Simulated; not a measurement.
# Phonon sideband

A model of a colour centre with displaced harmonic modes; the modes are chosen for illustration and stand for no material. The left panel shows four vibrations and how strongly an electronic transition excites each, the right one the spectrum that follows at 77 K. The transition without any vibration lies at 3.768 eV (dashed).

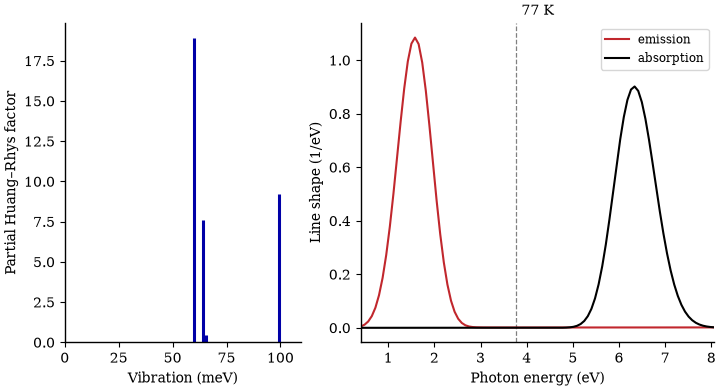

The Huang–Rhys factors add up to 36.20, the mean number of quanta that the transition leaves behind at low temperature. The mode at 60.1 meV carries the largest part of the relaxation energy, which is 2.57 eV in all. At absolute zero the zero-phonon line has a share exp(−36.20) = 1.9 × 10⁻¹⁶ of the line shape, before the factor of the photon energy that emission and absorption add, so the spectrum is all sideband. Emission peaks at 1.580 eV and absorption at 6.338 eV, on either side of the zero-phonon line.

Unless a measurement is named, the values are calculated.

The run (sum-sidebands (post-processing)) took 0.42 s on 1 thread of Arm Neoverse N1, shared host.
